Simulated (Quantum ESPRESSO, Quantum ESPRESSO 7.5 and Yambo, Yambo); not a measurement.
# MoS2 (2H monolayer): G0W0 on several meshes in Yambo

Wanted: mesh dependence of G0W0 for MoS2 (2H monolayer).

Program: Quantum ESPRESSO 7.5 and Yambo 5.3.0. Level of theory: PBE and many-body steps on it, plane waves. Results are calculated unless marked as measured.

## 1. The starting structure

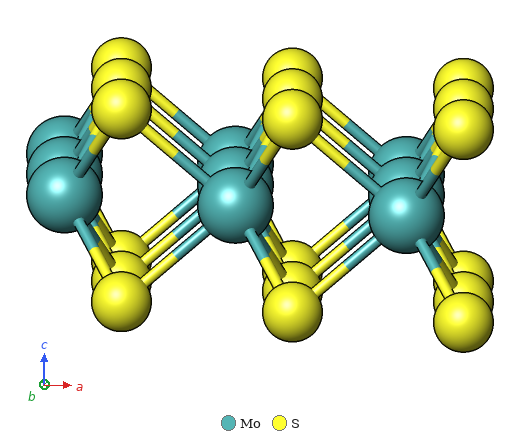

The cell as given, nearly edge on (molybdenum teal, sulfur yellow). 3×3×1 cells are drawn.

The cell holds 3 atoms: 1 Mo and 2 S. Cell: a = 3.185 Å, b = 3.185 Å, c = 16.000 Å, α = 90.0°, β = 90.0°, γ = 120.0°. Vacuum lies along c.

The structure was relaxed with PBE. The runs that relaxed it are not among those shown.

## 2. Empty states on the mesh, 9×9×1 mesh, 199 bands

This step: Quantum ESPRESSO 7.5; DFT, PBE, plane waves, norm-conserving pseudopotentials.

The sums over transitions need many empty states on a uniform mesh; this step solves for them.

File pw.in:

```
&control
  calculation = 'nscf'
  prefix = 'x'
  outdir = 'o'
  pseudo_dir = 'pseudo'
/
&system
  ibrav = 0
  nat = 3
  ntyp = 2
  ecutwfc = 72.0
  nbnd = 199
  force_symmorphic = .true.
/
&electrons
  conv_thr = 1e-9
  electron_maxstep = 80
  diago_full_acc = .true.
  diago_thr_init = 5e-6
/
ATOMIC_SPECIES
  Mo 95.95 Mo.upf
  S 32.06 S.upf
CELL_PARAMETERS angstrom
  3.1851812601 -0.0000000000 0.0000000000
  -1.5925906300 2.7584478869 0.0000000000
  0.0000000000 0.0000000000 16.0000000000
ATOMIC_POSITIONS crystal
  Mo 0.3333333333 0.6666666667 0.5000000000
  S 0.6666666667 0.3333333333 0.5976880399
  S 0.6666666667 0.3333333333 0.4023119601
K_POINTS automatic
  9 9 1 0 0 0
```

Started as:

```
$ OMP_NUM_THREADS=1 mpirun -n 4 pw.x -nk 4 -in pw.in > pw.out
```

Output:

```text
Program PWSCF v.7.5 starts

     This program is part of the open-source Quantum ESPRESSO suite
     for quantum simulation of materials; please cite
         "P. Giannozzi et al., J. Phys.:Condens. Matter 21 395502 (2009);
         "P. Giannozzi et al., J. Phys.:Condens. Matter 29 465901 (2017);
         "P. Giannozzi et al., J. Chem. Phys. 152 154105 (2020);
     in publications or presentations arising from this work. More details at

     Atomic positions and unit cell read from directory:
     o/x.save/

     Message from routine setup:
[...]
31.7724  32.0025  32.2812  32.5514  32.7389  32.9174  33.3688  34.1161
     [... 13 further rows ...]
    66.5897  66.6630  66.7524  67.1446  67.3329  67.4126  67.6062  68.0654
    68.1902  68.3247  68.4158  68.8616  69.1834  69.3274  69.4264

          k = 0.0000 0.3849 0.0000 (  9806 PWs)   bands (ev):

     [... further k-points ...]

     highest occupied, lowest unoccupied level (ev):     0.2653    1.9227

     XML data file, pseudopotentials, collected wavefunctions

=------------------------------------------------------------------------------=
   JOB DONE.
=------------------------------------------------------------------------------=
```

It took 55 s on 4 MPI ranks of Arm Neoverse V2, shared host; peak memory 0.91 GiB; 3.7 min of CPU time.

Numbers from this step:

- gap: 1.657 eV
- k of the valence top: 0, 0, 0
- k of the conduction bottom: 0.3333, 0.3333, 0
- least direct gap: 1.676 eV
- k points computed: 12
- lowest point of the top converged band, above the valence top: 66.8625 eV

On this mesh the gap is 1.657 eV.

The density comes from a self-consistent run that is not shown.

## 3. Conversion and set-up

This step: Yambo 5.3.0; conversion and set-up on PBE, plane waves, norm-conserving pseudopotentials.

The states are converted to the many-body program's format and the q mesh is built.

Started as:

```
$ (cd o/x.save; p2y > p2y.log; mv SAVE ../..); yambo > setup.log
```

Output:

```text
 Yambo, version 5.3.0

 [02] CORE Variables Setup
 =========================

  [02.01] Unit cells
  ==================

  Cell kind             :  HCP
  Atoms in the cell     :  Mo  S
  number of Mo atoms    :  1
  number of S  atoms    :  2

  List of atomic masses
  Mass of Mo    :  95.95000
  Mass of S     :  32.06000

  List of atomic coordinates    : [cc]
  Mo1       : -0.23797E-09   3.4751       15.118      order 1
  S1       :   3.00956   1.73757  18.07147  order 2
  S2       :   3.00956   1.73757  12.16415  order 3

[...]
K/Q-points units:
 rlu = crystal or reduced units; cc = cartesian coordinates; iku = interal k-units

 Q [ 1]         [rlu]:  0.000000  0.000000  0.000000
 Q [ 2]         [rlu]:  0.14170E-16  0.11111       0.0000
 Q [ 3]         [rlu]:  0.28340E-16  0.22222       0.0000
[...]
Q [ 8]         [rlu]:  0.111111  0.333333  0.000000
 Q [ 9]         [rlu]:  0.111111  0.444444  0.000000
 Q [10]         [rlu]:  0.222222  0.222222  0.000000
 Q [11]         [rlu]:  0.222222  0.333333  0.000000
 Q [12]         [rlu]:  0.333333  0.333333  0.000000

  [03.01] X indexes
  =================

   [03.01.01] Sigma indexes
   ========================

 [06] Game Over & Game summary
```

## 4. 9×9×1

Now the one-shot GW correction: screening in the RPA, then the self-energy of the levels asked for.

This step: G0W0 on PBE, plane waves, norm-conserving pseudopotentials.

File gw2.in:

```
HF_and_locXC
gw0
dyson
ppa
em1d
rim_cut
rim_w
RandQpts= 3000000
RandGvec= 100 RL
CUTGeo= "slab z"
RandGvecW= 9 RL
EXXRLvcs= 72 Ry
VXCRLvcs= 288 Ry
Chimod= "HARTREE"
% BndsRnXp
 1 | 99 |
%
NGsBlkXp= 9.5 Ry
% LongDrXp
 1 | 1 | 0 |
%
% GbndRnge
 1 | 99 |
%
DysSolver= "n"
ExtendOut
PPAPntXp= 27.21138 eV
% QPkrange
 1 | 1 | 12 | 15 |
 12 | 12 | 12 | 15 |
%
```

Started as:

```
$ OMP_NUM_THREADS=1 mpirun -n 4 yambo -F gw2.in -J gw2 -C gw2 > gw2.log
```

Output:

```text
 Yambo, version 5.3.0

 [02] CORE Variables Setup
 =========================

  [... cell, symmetries and grids as in the set-up ...]

  [02.05] Energies & Occupations
  ==============================

  [X] === General ===
  [X] Electronic Temperature                        :  0.000000  0.000000 [eV K]
  [X] Bosonic    Temperature                        :  0.000000  0.000000 [eV K]
  [X] Finite Temperature mode                       : no
  [X] El. density                                   :  0.18495E+24 [cm-3]
  [X] Fermi Level                                   :  0.265295 [eV]

  [X] === Gaps and Widths ===
  [X] Conduction Band Min                           :  1.657368 [eV]
  [X] Valence Band Max                              :  0.000000 [eV]
  [X] Filled Bands                                  :  13
  [X] Empty Bands                                   :   14  199
  [X] Direct Gap                                    :  1.675666 [eV]
  [X] Direct Gap localized at k                     :  12
  [X] Indirect Gap                                  :  1.657368 [eV]
  [X] Indirect Gap between kpts                     :   1  12
  [X] Last valence band width                       :  0.962486 [eV]
  [X] 1st conduction band width                     :  1.095029 [eV]

 [03] Transferred momenta grid and indexing
 ==========================================

 IBZ Q-points                                      :  12
 BZ  Q-points                                      :   81

 K/Q-points units:
 rlu = crystal or reduced units; cc = cartesian coordinates; iku = interal k-units

 Q [ 1]         [rlu]:  0.000000  0.000000  0.000000
 Q [ 2]         [rlu]:  0.14170E-16  0.11111       0.0000
 Q [ 3]         [rlu]:  0.28340E-16  0.22222       0.0000
 Q [ 4]         [rlu]:  0.42510E-16  0.33333       0.0000
 Q [ 5]         [rlu]:  0.56679E-16  0.44444       0.0000
 Q [ 6]         [rlu]:  0.111111  0.111111  0.000000
 Q [ 7]         [rlu]:  0.111111  0.222222  0.000000
 Q [ 8]         [rlu]:  0.111111  0.333333  0.000000
 Q [ 9]         [rlu]:  0.111111  0.444444  0.000000
 Q [10]         [rlu]:  0.222222  0.222222  0.000000
 Q [11]         [rlu]:  0.222222  0.333333  0.000000
 Q [12]         [rlu]:  0.333333  0.333333  0.000000

 [04] Coloumb potential Random Integration (RIM)
 ===============================================

 Performing RIM of v_slab

  [04.01] RIM initialization
  ==========================

  * Diagonal components only detected *

  8 x (sBL volume)        :  0.025824 [a.u.]
  sBZ random points       :  3000000
  Points outside the sBZ  :  24000829
  RL volume               :  0.261471 [a.u.]
  Integrated volume       :  0.261462 [a.u.]

  [04.02] RIM integrals
  =====================

  Gamma point sphere radius             :  0.031447 [a.u.]
  Points outside the sphere             :  2398884
  [Int_sBZ(q=0) 1/q^2]*(Vol_sBZ)^(-1/3) =:  7.374896
                                 should be <:  7.795600

  Summary of Coulomb integrals for non-metallic bands |Q|[au] RIM/Bare

  Q [1] 0.100000E-4 0.946033 * Q [2] 0.133929 0.950002
  Q [6] 0.231971 1.008643 * Q [3] 0.267857 1.013423
  Q [7] 0.354342 1.014362 * Q [4] 0.401786 1.012869
  Q [10] 0.463943 1.010567 * Q [8] 0.482887 1.009963
  Q [5] 0.535715 1.008388 * Q [11] 0.583782 1.007141
  Q [9] 0.613738 1.006517 * Q [12] 0.695914 1.005079
  Non-periodic chartesian directions : none
  Optical renormalization            :  30.23562 [au]
  Polarizability dimension           : length

 [05] Coloumb potential CutOffslab
 =================================

 Cut directionsZ
 Slab Cutoff:Z
 Symmetry test passed : yes

 [06] Dipoles
 ============

  [06.01] Setup: observables and procedures
  =========================================

  [WARNING] [x,Vnl] slows the Dipoles computation. To neglect it rename the ns.kb_pp file

 [07] Dynamic Dielectric Matrix (PPA)
 ====================================

 [WR./gw2//ndb.pp]---------------------------------------------------------------
[...]
<13|nlXC|13> = -16.39224  0.17226E-17 <13|lXC|13> = -15.34980 -0.18882E-15
 <14|nlXC|14> = -11.14032  0.23906E-17 <14|lXC|14> = -15.61706 -0.15105E-14
 <15|nlXC|15> = -11.14032  0.26187E-17 <15|lXC|15> = -15.61706 -0.11518E-30

  Corrections @ K [12] :  [eV]
 <12|nlXC|12> = -17.64755  0.11396E-16 <12|lXC|12> = -14.49068  0.59005E-16
 <13|nlXC|13> = -16.82264 -0.19260E-17 <13|lXC|13> = -16.36228  0.94408E-16
 <14|nlXC|14> = -13.50434  0.18187E-17 <14|lXC|14> = -17.57978  0.35403E-16
 <15|nlXC|15> = -10.37250 -0.24861E-17 <15|lXC|15> = -15.33105  0.11801E-16

  [08.01] Hartree-Fock occupations report
  =======================================

  [Hartree-Fock] === General ===
  [Hartree-Fock] Electronic Temperature             :  0.000000  0.000000 [eV K]
  [Hartree-Fock] Bosonic    Temperature             :  0.000000  0.000000 [eV K]
  [Hartree-Fock] Finite Temperature mode            : no
  [Hartree-Fock] El. density                        :  0.18495E+24 [cm-3]
  [Hartree-Fock] Fermi Level                        :  0.265295 [eV]

  [Hartree-Fock] === Gaps and Widths ===
  [Hartree-Fock] Conduction Band Min                :  1.982803 [eV]
  [Hartree-Fock] Valence Band Max                   : -0.103589 [eV]
  [Hartree-Fock] Filled Bands                       :  13
  [Hartree-Fock] Empty Bands                        :   14  199
  [Hartree-Fock] Direct Gap                         :  2.335663 [eV]
  [Hartree-Fock] Direct Gap localized at k          :  11
  [Hartree-Fock] Indirect Gap                       :  2.086392 [eV]
  [Hartree-Fock] Indirect Gap between kpts          :   2   7
  [Hartree-Fock] Last valence band width            :  0.938858 [eV]
  [Hartree-Fock] 1st conduction band width          :  5.246331 [eV]

 [09] Dyson equation: Newton solver
 ==================================

  [09.01] RIM-W interpolation
  ===========================

  [WARNING] RIM-W works only for 2D semiconductors with slab cutoff
  Found compatible q grid: 2D
  q_min[ 1 ]:  0.11111      0.32978E-11   0.0000     [rlu]
   0.111111  0.055556  0.000000 [iku]
  q_min[ 2 ]:  0.14170E-16  0.11111       0.0000     [rlu]
   0.14170E-16  0.11111       0.0000     [iku]
  G-vectors :   9
  G-vectors loaded:   63
  Number of interpolated frequencies:  2

  Evaluating coefficients q = 0
  Evaluating coefficients q = 0

  [09.02] RIM-W integrals
  =======================

  8 x (sBL volume)        :  0.025824 [a.u.]
  sBZ random points       :  3000000
  Points outside the sBZ  :  24000829
  RL volume               :  0.261471 [a.u.]
  Integrated volume       :  0.261462 [a.u.]

  [09.03] RIM integrals
  =====================

  Comparison between head Wc = W - v averages: < Wc > [au] RIM-W/RIM

   < -Wc [Q = 1] > 0.287748E-1 0.430536E-4 * < -Wc [Q = 2] > 0.005265 0.005147
   < -Wc [Q = 3] > 0.001090 0.001073 * < -Wc [Q = 4] > 0.394164E-3 0.390716E-3
   < -Wc [Q = 5] > 0.185542E-3 0.184506E-3 * < -Wc [Q = 6] > 0.001543 0.001515
   < -Wc [Q = 7] > 0.543542E-3 0.538085E-3 * < -Wc [Q = 8] > 0.244781E-3 0.243322E-3
   < -Wc [Q = 9] > 0.128742E-3 0.128210E-3 * < -Wc [Q = 10] > 0.272364E-3 0.270726E-3
   < -Wc [Q = 11] > 0.148117E-3 0.147532E-3 * < -Wc [Q = 12] > 0.914383E-4 0.911776E-4

  Comparison between head Wc = W - v averages: < Wc > [au] RIM-W/RIM

   < -Wc [G = 1,G`=0] > 0.287748E-1 0.430536E-4 * < -Wc [G = 2,G`=0] >-0.001404 0.000000
   < -Wc [G = 3,G`=0] >-0.001404 0.000000 * < -Wc [G = 4,G`=0] >-0.627370E-6  0.00000
   < -Wc [G = 5,G`=0] >-0.627370E-6  0.00000 * < -Wc [G = 6,G`=0] > 0.102883E-3  0.00000
   < -Wc [G = 7,G`=0] > 0.102883E-3  0.00000 * < -Wc [G = 8,G`=0] >-0.150020E-4  0.00000
   < -Wc [G = 9,G`=0] >-0.150020E-4  0.00000

 [10] G0W0 (W PPA)
 =================

 [  GW  ] Bands range     :    1   99
 [GW/PPA] G damping       :  0.100000 [eV]

 QP @ state[ 1 ] K range:  1  1
 QP @ state[ 1 ] b range:  12  15
 QP @ state[ 2 ] K range:  12  12
 QP @ state[ 2 ] b range:  12  15

  Sc/G bands                                       :    1   99
  Sc/G damping                                     :  0.100000 ev
  Sc bands terminator                              : no
  Sx RL components                                 :   9759

  QP @ state[ 1 ] K range                          :  1  1
  QP @ state[ 1 ] b range                          :  12  15
  QP @ state[ 2 ] K range                          :  12  12
  QP @ state[ 2 ] b range                          :  12  15
  GF energies kind                                 : Perdew, Burke & Ernzerhof(X)+Perdew, Burke & Ernzerhof(C)
  GF WF`s kind                                     : Perdew, Burke & Ernzerhof(X)+Perdew, Burke & Ernzerhof(C)
  Xs energies kind                                 : Perdew, Burke & Ernzerhof(X)+Perdew, Burke & Ernzerhof(C)
  Xs WF`s kind                                     : Perdew, Burke & Ernzerhof(X)+Perdew, Burke & Ernzerhof(C)

 [14] Game Over & Game summary
```

Numbers from this step:

| Item | Value |
| --- | --- |
| G0W0 gap on the points computed | 2.621 eV |
| starting gap on the mesh | 1.657 eV |
| k of the valence top | 0.3333, 0.3333, 0 |
| k of the conduction bottom | 0.3333, 0.3333, 0 |
| least direct G0W0 gap on the computed points | 2.621 eV |
| Z at the valence top | 0.7515 |
| Z at the conduction bottom | 0.7476 |

The gap on the mesh goes from 1.66 eV to 2.62 eV, a correction of +0.96 eV.

## 5. Empty states on the mesh, 6×6×1 mesh, 99 bands

This step: Quantum ESPRESSO 7.5; DFT, PBE, plane waves, norm-conserving pseudopotentials.

Edit pw.in of step 2 so:

```diff
@@ -11,3 +11,3 @@
   ecutwfc = 72.0
-  nbnd = 199
+  nbnd = 99
   force_symmorphic = .true.
@@ -32,2 +32,2 @@
 K_POINTS automatic
-  9 9 1 0 0 0
+  6 6 1 0 0 0
```

Started as:

```
$ OMP_NUM_THREADS=1 mpirun -n 4 pw.x -nk 4 -in pw.in > pw.out
```

Output:

```text
[banner, memory and clock lines left out]
Program PWSCF v.7.5 starts

     Atomic positions and unit cell read from directory:
     o/x.save/

     Message from routine setup:
     using ibrav=0 with symmetry is DISCOURAGED, use correct ibrav instead

     G-vector sticks info

     bravais-lattice index     =            0
     lattice parameter (alat)  =       6.0191  a.u.
     unit-cell volume          =     948.6708 (a.u.)^3
     number of atoms/cell      =            3
     number of atomic types    =            2
     number of electrons       =        26.00
[...]
37.7124  37.7124  38.2972

          k = 0.0000 0.1925 0.0000 (  9742 PWs)   bands (ev):

[...]
38.6243  39.2568  39.3209

          k = 0.0000 0.3849 0.0000 (  9806 PWs)   bands (ev):

[...]
35.2330  35.4654  36.0753  36.2902  36.3756  36.4489  37.3139  37.3980
    38.0084  38.3337  38.4398  39.0799  39.3880  39.9692  40.0996  40.1497
    40.5565  40.7297  41.1030

          k = 0.0000-0.5774 0.0000 (  9802 PWs)   bands (ev):

     [... further k-points ...]

     highest occupied, lowest unoccupied level (ev):     0.2653    1.9227

     XML data file, pseudopotentials, collected wavefunctions
```

It took 18 s on 4 MPI ranks; peak memory 0.61 GiB.

This step gave:

```yaml
gap: 1.657 eV
k_of_the_valence_top: 0, 0, 0
k_of_the_conduction_bottom: 0.3333, 0.3333, 0
least_direct_gap: 1.676 eV
k_points_computed: 7
lowest_point_of_the_top_converged_band_above_the_valence_top: 38.03 eV
```

On this mesh the gap is 1.657 eV.

(Continued in part 2 of 2.)

[Paths, hosts, dates, memory and timing lines, banners, echoed tables and standing remarks are left out of the program output.]

[Logs are printed without paths, hosts, clocks, repeated set-up lines and the standing remarks that a program may print on its own settings, such as how far it seeks lower states.]

[Runs of the session that timed out or met a known fault of the program may be left out.]

[Hosts, paths, dates, database ids (printed as entryN), source tags and the programs' standing remarks are cut or masked in the printed files.]
